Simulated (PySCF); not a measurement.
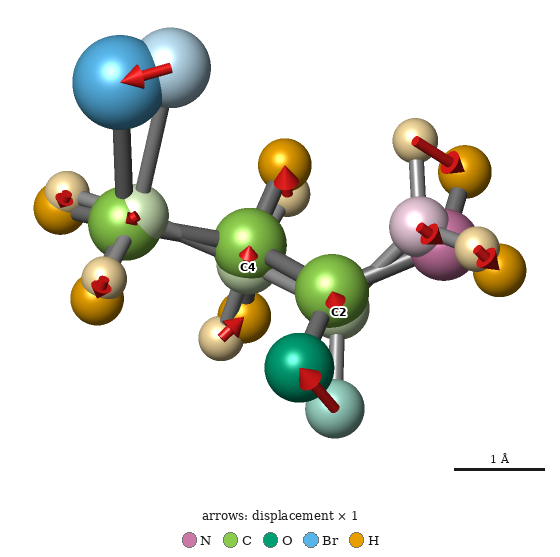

A relaxation of C₃H₆BrNO. The starting structure is drawn faded, the final one solid; red arrows show the displacements, at their true length. The two geometries are superimposed by the best rigid fit.

The picture is a ball-and-stick view, seen at a tilt.

The start comes from GFN2-xTB.

These are results of PySCF, PBE0-D3(BJ)/def2-SVP geometry optimisation, gas phase, not measurements. 

> Describe the change and its energy.

The largest moves after the best rigid fit, 0.80 Å, are those of O and H atoms. Largest moves by element: O 0.80 Å, H 0.80 Å, Br 0.60 Å, N 0.38 Å, C 0.27 Å. Some distances before and after: C–H 1.092 → 1.105 Å, C–C 1.520 → 1.509 Å, C–N 1.349 → 1.356 Å, Br–C 1.954 → 1.948 Å. Among other motions, groups turn about C–C by about 45°. After 16 geometry steps the energy has fallen by 5.26 kJ/mol. Largest force component: 0.68 eV/Å at the start, 0.019 eV/Å at the end. The forces were under the threshold at step 6 (counted from 0), but the run went on from there. The run took about 4 core-minutes on a shared host.
